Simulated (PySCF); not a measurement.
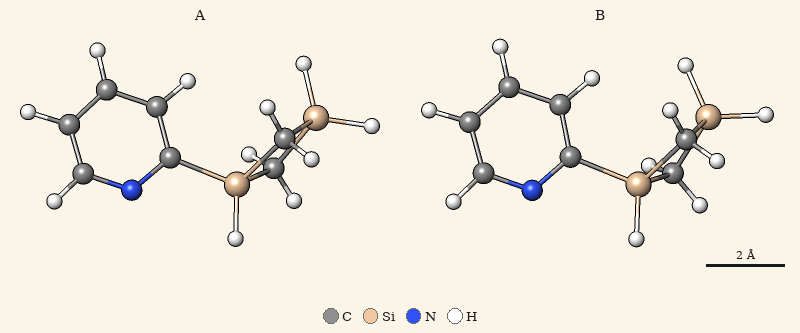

Two geometries of C7H11NSi2, drawn at one scale. One is the start of a relaxation, the other its converged end. Style: ball-and-stick. Shown at a tilt.

All numbers below come from PBE0-D3(BJ)/def2-SVP geometry optimisation, gas phase in PySCF. 

**Which of the two is the end point?**

Structure B is the relaxed one. The start comes from GFN2-xTB. Its atoms were then displaced at random by about 0.01 Å. An H atom moves most after the best rigid fit: 0.47 Å. By element the largest moves are H 0.47 Å, Si 0.20 Å, C 0.14 Å, N 0.10 Å. Near-neighbour distances that change, for instance: C–H 1.061 → 1.103 Å, H–Si 1.455 → 1.497 Å, C–Si 1.856 → 1.893 Å, C–C 1.366 → 1.395 Å. Bond angles that change, for instance: Si–C–Si 92.6° → 87.7°, Si–C–Si 92.0° → 87.7°, Si–C–H 114.8° → 111.2°. Over 14 geometry steps the energy falls by 6.42 kcal/mol. The run took 7.8 min on 1 thread of Arm Neoverse V1 (shared host).
